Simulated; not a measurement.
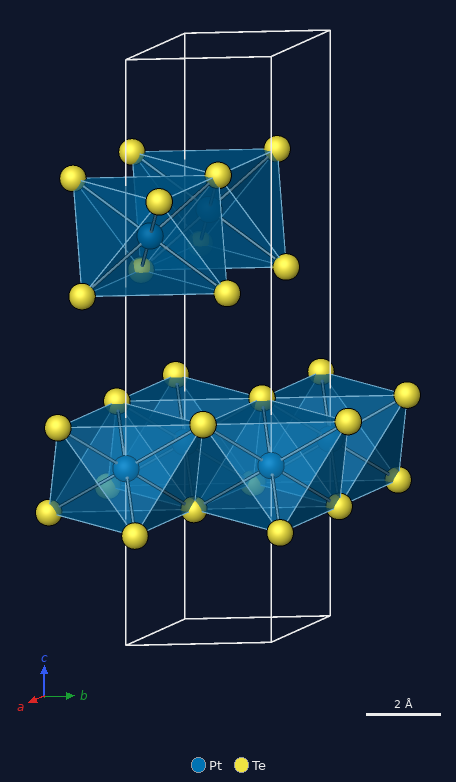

*The structure as given in the input (polyhedral view of the cell of the calculation, with the vacuum cut short, seen slightly off an axis; polyhedra are completed across the faces of the cell).*

# Run report: PtTe$_{2}$, single-point calculation

PtTe$_{2}$ (slab, 6 atoms in the cell), computed with DFT PBE+D3(BJ), scalar-relativistic, plane waves, PAW, PAW set soft_1, no spin polarisation.

Figures and captions count atoms from 1; the log counts them from 0 in places.

## The input
```yaml
crystal:
  lattice:
    - [3.9737191015, 0.0, 0.0]
    - [-1.9868595508, 3.4413416894, 0.0]
    - [0.0, 0.0, 23.1325104256]
  atoms:
    - { symbol: Pt, position: [0.0, 0.0, 0.2554036504] }
    - { symbol: Te, position: [0.3333333333, 0.6666666667, 0.3162758852] }
    - { symbol: Te, position: [0.6666666667, 0.3333333333, 0.1945314156] }
    - { symbol: Pt, position: [1.0, 1.1666666667, 0.5340701287] }
    - { symbol: Te, position: [0.6666666667, 0.5, 0.5949423635] }
    - { symbol: Te, position: [0.3333333333, 0.8333333333, 0.4731978938] }
basis:
  ecutwfc: 420
kpoints:
  mp_grid: { grid: [9, 9, 1] }
hamiltonian:
  xc: pbe
  pseudopotentials: { kind: paw, paw: { folder: soft_1 } }
  dispersion: d3bj
scf:
  occupations: { method: gaussian, width: 0.05 }
output:
  forces: true
  eigenvalues: true
efield:
  axis: 3
  dipole_correction: true
  ramp_width: 0.04
```

Launched with:
```bash
dft run input.yaml --threads 1 --pin off --max-ram 3072MiB --backend cpu --events-out ev --progress --plain --runs-dir out
```

## What the program printed
```
Engine: dft, aarch64-unknown-linux-gnu
Pseudopotentials: kind: paw
Pseudopotential: Pt, paw, valence charge 18, recommended cutoff 420 eV (normal), [file]
Pseudopotential: Te, paw, valence charge 16, recommended cutoff 420 eV (normal), [file]
Functional definition: PBE
  parameter kappa = 0.804
  parameter beta = 0.06672455060314922
  exchange = pbe_x(kappa = kappa, mu = beta*pi^2/3)
  correlation = pbe_c(beta = beta)
Crystal: 6 atoms, lattice volume = 316.335 Å³
Basis set: ecut = 420 eV, 6269 PW (Γ), exchange–correlation on 54×54×320 points (8 copies of the dense FFT grid, shifted against one another)
Bands: 60, of which v1, the nominal top of the filled ones, is band 50 counted from 1 (49 counted from 0)
Symmetry: 1 space group operations
k-points: 41 of 81 (time reversal used)
Non-local potential: Pt, projectors of the file, l = 0: 3, l = 1: 2, l = 2: 2, l = 3: 1
Non-local potential: Te, projectors of the file, l = 0: 2, l = 1: 2, l = 2: 2, l = 3: 1
PAW form: soft (Blöchl's): semilocal exchange-correlation on the pseudo side does not see the compensation charge
PAW one-centre angular grid: Pt, 590 points (default); XC on 64 Gauss nodes
PAW one-centre angular grid: Te, 590 points (default); XC on 64 Gauss nodes
Initial density: superposition of atomic densities (neutral atoms: chi_scale 0, normalization atom)
Initial wavefunctions: pseudopotential atomic-orbital guess
Functional: x = pbe(κ = 0.804, μ = 0.2195149727645171), c = pbe(β = 0.06672455060314922)
SCF iter   1: F=—  HF=-52974.975955 eV  |F-HF|=—  |Δ(HF+E_count)|=         —  Δρ=3.97e-2  dr2=4.62e0  ethr=3.10e-3  p=-0.000 e·Å  D=-1.97e-6 V/Å  ΔV_dip=0.00 eV  dr2_dipole=8.34e-8  V_vac-E_F(+/−)=4.48/4.48 eV  ⟨swp⟩=10.5  Hψ=11091  notcnv=0  defer=12
efield: sawtooth ramp at fractional position 0.8747 (placed from the atoms, in the widest stretch of the axis that holds none; the zero of the levels goes with the place), width 0.0400; the density the first Hamiltonian is built on has a dipole p = -0.000 e·Å; the dipole correction subtracts the counter field D = -1.97e-6 V/Å, which shifts the + side's vacuum level by +0.00 eV against the − side's; the planar-averaged density in the ramp window peaks in size at 2.8e-6 e/Å³
preconditioner: auto → Resta (q_TF=auto, 2.252 Å⁻¹)  ε∞=3.7  [insulator: Δε(μ)=0.493 eV  Ē_g=8.417 eV  σ=0.050 eV  W_gap=1.00  n_scr=70 (ndim 8)  ℏωp=13.8 eV  f_vac=0.464  D(μ)=0.00/eV (n_scr^D=0)  ε∞_Penn≈3.7  vacuum switching on, ρ_ref=5.1e-3 e/Å³]
SCF iter   2: F=—  HF=-52974.371685 eV  |F-HF|=—  |Δ(HF+E_count)|=   6.04e-1  Δρ=1.59e-2  dr2=1.58e0  ethr=3.10e-3  p=0.000 e·Å  D=3.07e-5 V/Å  ΔV_dip=-0.00 eV  dr2_dipole=5.84e-7  V_vac-E_F(+/−)=4.77/4.77 eV  ⟨swp⟩=3.0  Hψ=5196  notcnv=0  defer=207
preconditioner: auto → LDOS  [insulator: Δε(μ)=0.080 eV  Ē_g=8.675 eV  σ=0.050 eV  W_gap=0.74  n_scr=70 (ndim 8)  ℏωp=13.8 eV  f_vac=0.467  D(μ)=2.05/eV (n_scr^D=6)  ε∞_Penn≈3.5  β→1.0]
SCF iter   3: F=—  HF=-52974.114467 eV  |F-HF|=—  |Δ(HF+E_count)|=   2.57e-1  Δρ=4.92e-3  dr2=4.52e-2  ethr=1.58e-3  p=-0.000 e·Å  D=-2.55e-6 V/Å  ΔV_dip=0.00 eV  dr2_dipole=1.42e-7  V_vac-E_F(+/−)=4.39/4.39 eV  ⟨swp⟩=2.8  Hψ=3304  notcnv=0  defer=203
SCF iter   4: F=—  HF=-52974.120868 eV  |F-HF|=—  |Δ(HF+E_count)|=   6.40e-3  Δρ=1.89e-3  dr2=2.99e-2  ethr=4.52e-5  p=-0.000 e·Å  D=-1.46e-5 V/Å  ΔV_dip=0.00 eV  dr2_dipole=5.34e-7  V_vac-E_F(+/−)=4.39/4.39 eV  ⟨swp⟩=2.3  Hψ=4436  notcnv=0  defer=191
SCF iter   5: F=—  HF=-52974.113921 eV  |F-HF|=—  |Δ(HF+E_count)|=   6.95e-3  Δρ=3.73e-4  dr2=1.78e-3  ethr=2.99e-5  p=-0.000 e·Å  D=-2.36e-5 V/Å  ΔV_dip=0.00 eV  dr2_dipole=1.36e-7  V_vac-E_F(+/−)=4.31/4.31 eV  ⟨swp⟩=2.0  Hψ=3636  notcnv=0  defer=191
SCF iter   6: F=—  HF=-52974.114084 eV  |F-HF|=—  |Δ(HF+E_count)|=   1.62e-4  Δρ=1.83e-4  dr2=7.09e-4  ethr=1.78e-6  p=0.000 e·Å  D=7.39e-6 V/Å  ΔV_dip=-0.00 eV  dr2_dipole=2.91e-8  V_vac-E_F(+/−)=4.32/4.32 eV  ⟨swp⟩=2.1  Hψ=2972  notcnv=0  defer=191
SCF iter   7: F=—  HF=-52974.114076 eV  |F-HF|=—  |Δ(HF+E_count)|=   7.28e-6  Δρ=5.93e-5  dr2=2.23e-5  ethr=7.09e-7  p=-0.000 e·Å  D=-1.10e-6 V/Å  ΔV_dip=0.00 eV  dr2_dipole=8.24e-10  V_vac-E_F(+/−)=4.32/4.32 eV  ⟨swp⟩=1.9  Hψ=2487  notcnv=0  defer=191
SCF iter   8: F=—  HF=-52974.114138 eV  |F-HF|=—  |Δ(HF+E_count)|=   6.19e-5  Δρ=1.67e-5  dr2=1.71e-6  ethr=2.23e-8  p=-0.000 e·Å  D=-2.08e-6 V/Å  ΔV_dip=0.00 eV  dr2_dipole=3.43e-10  V_vac-E_F(+/−)=4.32/4.32 eV  ⟨swp⟩=3.0  Hψ=5031  notcnv=0  defer=191
SCF iter   9: F=-52974.114139 eV  HF=-52974.114139 eV  |F-HF|=1.46e-9  |Δ(HF+E_count)|=   8.66e-7  Δρ=3.61e-6  dr2=7.83e-8  ethr=1.00e-10  p=0.000 e·Å  D=3.64e-7 V/Å  ΔV_dip=-0.00 eV  dr2_dipole=6.11e-10  V_vac-E_F(+/−)=4.32/4.32 eV  ⟨swp⟩=14.7  Hψ=14468  notcnv=0
SCF 1 converged in 9 iterations: F = -52974.114139 eV  dr2 = 7.83e-8
  greatest PAW one-centre occupation: 1.000 electrons in one spin orbital (limit 2), on the Pt atom at site 3 (counted from 0), in its partial waves of l = 0
```

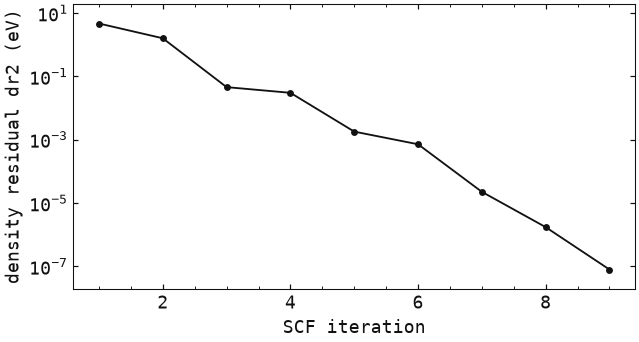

*Convergence of the self-consistent field: density residual dr2 against the SCF iteration.*

The residual falls at every step.

```
SCF converged after 9 iterations
Free energy (F): -52974.114139 eV
Harris-Foulkes:  -52974.114139 eV  (|F-HF|=1.46e-9)
Internal energy: -52974.114076 eV  (E = F + TS)
E sigma→0 (E₀):  -52974.114107 eV
Entropy (-TS):   -0.000063 eV (-0.011 meV/atom)
Fermi energy:    4.063250 eV
Dipole field:    D = -0.000026 V/Å  (p = -0.000046 e·Å, saw-weighted, corrected)
Work function:   Φ+ = 4.3180 eV   Φ− = 4.3174 eV
Levels:          The Fermi level and band energies are counted from a zero that moves with the ramp; work functions are not
--- Per-component energies (eV) ---
  E_band       = -2352.047151
  E_kinetic    = 1883.250412
  E_local      = -72823.038580  (includes V_loc(G=0)·N_el)
  E_nonlocal   = 668.915049
  E_hartree    = 35544.221321
  E_xc         = -954.999517
  E_vxc        = -950.999894  (∫ρ·V_xc dr)
  E_paw        = -37652.321862  (= ΣΔE_a)
  E_vpaw       = -2218.603046  (= ΣTr[D̂ρ^β])
  E_aug_tail   = 0.002510  (compensation charges beyond the density's cutoff)
  E_efield     = 0.000000  (sawtooth field / dipole correction)
  E_vefield    = 0.000000  (∫n·V_field dr)
  E_ewald      = 20362.263728
  E_disp       = -2.407137  (pairwise vdW)
  E_smearing   = -0.000063  (= −TS)
  E_closure    = 0.000000  (closes the sum)
  Σ components = -52974.114139   (vs F -52974.114139, Δ=0.00e0)
--- Forces (eV/Å), atoms counted from 1 ---
  atom   1  Pt    -0.01180947     0.02991007     0.04893452
  atom   2  Te     0.04859777    -0.08297776    -0.09679467
  atom   3  Te     0.01298808    -0.03314426    -0.01649604
  atom   4  Pt     0.01999777    -0.02518208    -0.04894186
  atom   5  Te    -0.02220994     0.02782001     0.01649493
  atom   6  Te    -0.04756234     0.08357620     0.09680368
  max |Σ_I F_I| component: 2.18e-6 eV/Å
--- Band table (eV; the first three rows and the last of 41) ---
  k-point 0: bands = ["-95.2212", "-95.2212", "-49.3821", "-49.3821", "-49.3767", "-49.3767", "-49.3412", "-49.3411", "-33.2739", "-33.2738", "-33.2710", "-33.2710", "-33.2562", "-33.2554", "-33.2537", "-33.2527", "-33.2481", "-33.2474", "-33.2473", "-33.2466", "-33.2465", "-33.2447", "-33.2154", "-33.2153", "-33.2133", "-33.2132", "-33.2027", "-33.2026", "-9.3158", "-9.2297", "-7.4343", "-7.2315", "-1.8215", "-1.4409", "-1.4398", "-1.4317", "-1.4305", "-1.3570", "0.2833", "0.2835", "0.2856", "0.2857", "1.3620", "1.8140", "2.4896", "3.5862", "3.6285", "3.7086", "3.7171", "3.7372", "5.9532", "5.9820", "6.0745", "6.1116", "7.4956", "7.7003", "7.8794", "8.3009", "8.4802", "9.3593"]
  k-point 1: bands = ["-95.2212", "-95.2212", "-49.3825", "-49.3823", "-49.3772", "-49.3768", "-49.3412", "-49.3411", "-33.2738", "-33.2734", "-33.2709", "-33.2705", "-33.2562", "-33.2554", "-33.2536", "-33.2527", "-33.2482", "-33.2473", "-33.2469", "-33.2464", "-33.2460", "-33.2443", "-33.2156", "-33.2153", "-33.2135", "-33.2133", "-33.2024", "-33.2023", "-9.1811", "-9.0934", "-7.4189", "-7.2262", "-1.7276", "-1.4748", "-1.4681", "-1.3770", "-1.3669", "-1.2311", "0.1587", "0.1650", "0.2246", "0.2282", "1.2180", "1.5549", "2.6072", "3.1918", "3.2660", "3.5167", "3.6154", "3.9309", "5.0985", "5.2826", "5.7671", "5.9165", "7.8100", "8.0105", "8.4747", "8.7400", "8.8442", "9.3635"]
  k-point 2: bands = ["-95.2212", "-95.2211", "-49.3836", "-49.3827", "-49.3782", "-49.3772", "-49.3411", "-49.3410", "-33.2738", "-33.2725", "-33.2707", "-33.2693", "-33.2563", "-33.2555", "-33.2535", "-33.2526", "-33.2483", "-33.2473", "-33.2459", "-33.2454", "-33.2448", "-33.2435", "-33.2160", "-33.2154", "-33.2139", "-33.2133", "-33.2017", "-33.2015", "-8.8009", "-8.7085", "-7.3866", "-7.2202", "-1.6698", "-1.4925", "-1.2994", "-1.2284", "-1.2159", "-0.9508", "-0.3601", "-0.3191", "0.1431", "0.1503", "0.8554", "1.0277", "2.3249", "2.6861", "2.9282", "3.0763", "3.1675", "3.6293", "4.2280", "4.8168", "5.5609", "5.7325", "7.6799", "7.9766", "8.3338", "8.5234", "9.5428", "9.6781"]
  k-point 40: bands = ["-95.2212", "-95.2211", "-49.3848", "-49.3842", "-49.3790", "-49.3786", "-49.3409", "-49.3409", "-33.2732", "-33.2727", "-33.2688", "-33.2682", "-33.2564", "-33.2556", "-33.2538", "-33.2528", "-33.2476", "-33.2469", "-33.2453", "-33.2437", "-33.2431", "-33.2421", "-33.2161", "-33.2159", "-33.2139", "-33.2136", "-33.2004", "-33.2004", "-7.9334", "-7.8189", "-7.3788", "-7.2592", "-2.1689", "-2.0691", "-1.2885", "-1.2037", "-0.9419", "-0.7762", "-0.4292", "-0.2019", "0.0840", "0.1625", "0.7357", "0.7788", "1.0980", "1.3029", "1.6757", "1.9989", "2.3511", "2.8001", "4.6400", "5.0498", "5.2329", "5.6641", "7.0592", "7.6756", "9.0630", "9.4699", "9.6246", "9.9230"]
```

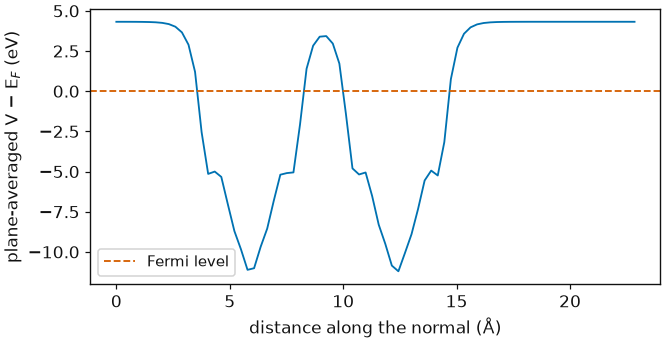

*Plane average of the electrostatic potential energy of an electron across the cell, from the Fermi level.*

The vacuum level lies 4.32 eV above the Fermi level.

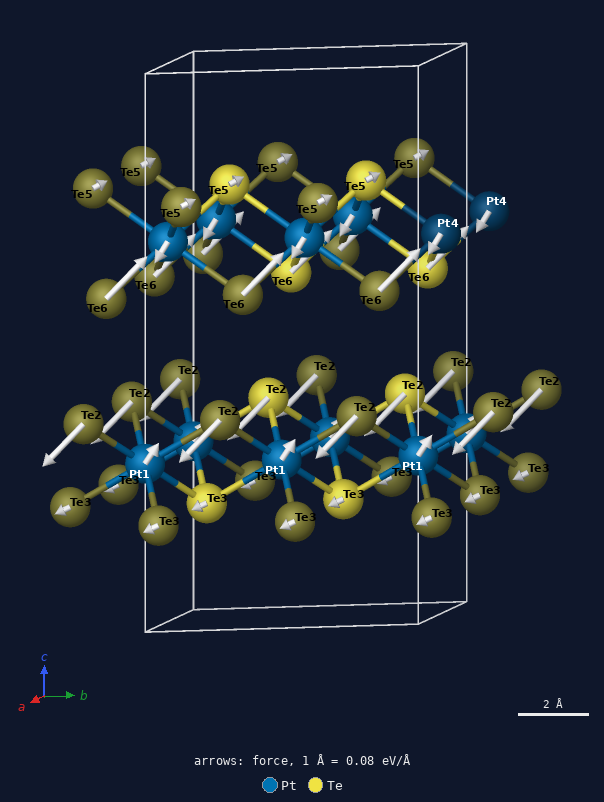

*Forces on the atoms as white arrows (ball-and-stick view of the 1 × 2 repeat of the cell, with the vacuum cut short, seen slightly off an axis; neighbours outside the cell are drawn fainter; atoms are numbered from 1 in the order of the input).*

The largest act on Te2, Te6 (0.14 eV/Å); Pt1, Pt4 (0.06 eV/Å). The geometry is not a stationary point of this energy.

## Key numbers

```tsv
quantity	value
outcome	converged
electrons treated	100
free energy	−52974.1141 eV
work function, top face	4.32 eV
work function, bottom face	4.32 eV
Fermi energy	4.063 eV
gap on the k-point mesh	0.20 eV
work function (upper face)	4.32 eV
largest force (length of the vector)	0.136 eV/Å
hardware	1 thread of Arm Neoverse N1, 98 GiB of memory available, shared host
wall time	2.7 min
peak memory	0.79 GiB
```

Spin–orbit coupling is left out, which matters for Pt.
